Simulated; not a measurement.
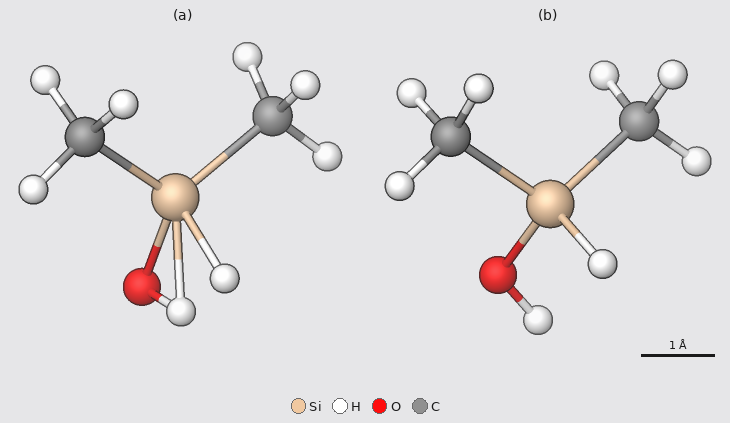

The structure of C$_{2}$H$_{8}$OSi (started from a transition state, displaced along its imaginary mode) before (left) and after (right) a relaxation, at one scale.

A ball-and-stick model, seen at a tilt.

Theory: RKS PBE0-D4/def2-TZVP.

The input:
```yaml
crystal:
  periodic: [false, false, false]
  atoms:
    - {symbol: Si, position_ang: [-0.083314, -0.431977, -0.167055]}
    - {symbol: H, position_ang: [0.726719, -0.677246, -1.521108]}
    - {symbol: O, position_ang: [-0.633996, -1.960827, -0.376292]}
    - {symbol: H, position_ang: [0.009400, -1.691135, -1.141294]}
    - {symbol: C, position_ang: [1.168643, -0.092650, 1.146432]}
    - {symbol: C, position_ang: [-1.214841, 0.993233, -0.478057]}
    - {symbol: H, position_ang: [1.712229, 0.812572, 0.852155]}
    - {symbol: H, position_ang: [0.730982, 0.080206, 2.131526]}
    - {symbol: H, position_ang: [1.874153, -0.923518, 1.218061]}
    - {symbol: H, position_ang: [-1.876030, 0.774855, -1.320216]}
    - {symbol: H, position_ang: [-1.826525, 1.261194, 0.386488]}
    - {symbol: H, position_ang: [-0.587319, 1.855292, -0.730739]}
basis:
  gaussian: {orbitals: def2-TZVP}
hamiltonian: {xc: pbe0, dispersion: d4}
relax: {f_tol: 0.005, max_steps: 200}
```

Run as
```bash
dft run in.yaml --threads 4 --pin off --events-out ev --progress --plain --max-ram 9574MiB
```

Q: What changed between the two?

A: The energy falls by 37.9 kcal/mol in 23 accepted moves (26 points after the start). Largest force component: 3.1 eV/Å at the start, 0.003 eV/Å at the end. The line search rejected the trial steps at points 19, 21, 23 of the run, counted from 0. The forces were under the threshold at step 12 (counted from 0), but the run went on from there. H4 moves most after the best rigid fit: 1.12 Å. Largest moves by element: H 1.12 Å, Si 0.36 Å, O 0.26 Å, C 0.11 Å. Near-neighbour distances that change, for instance: Si1–H4 1.595 → 2.264 Å, Si1–H2 1.597 → 1.495 Å, O3–H4 1.035 → 0.957 Å, Si1–C6 1.846 → 1.866 Å. Among the angles between lasting bonds that change: Si1–O3–H4 69.0° → 117.5°, H2–Si1–O3 85.3° → 109.6°, O3–Si1–C5 119.4° → 105.8°. Among other motions, groups turn about Si1–O3 by about 55°.

Timing: a run of the PBE0-D4/def2-TZVP calculation behind this (12 atoms in its input) needed 1.7 min on 4 threads of Arm Neoverse N1. The host was shared, so the time is rough. The program was a development build.
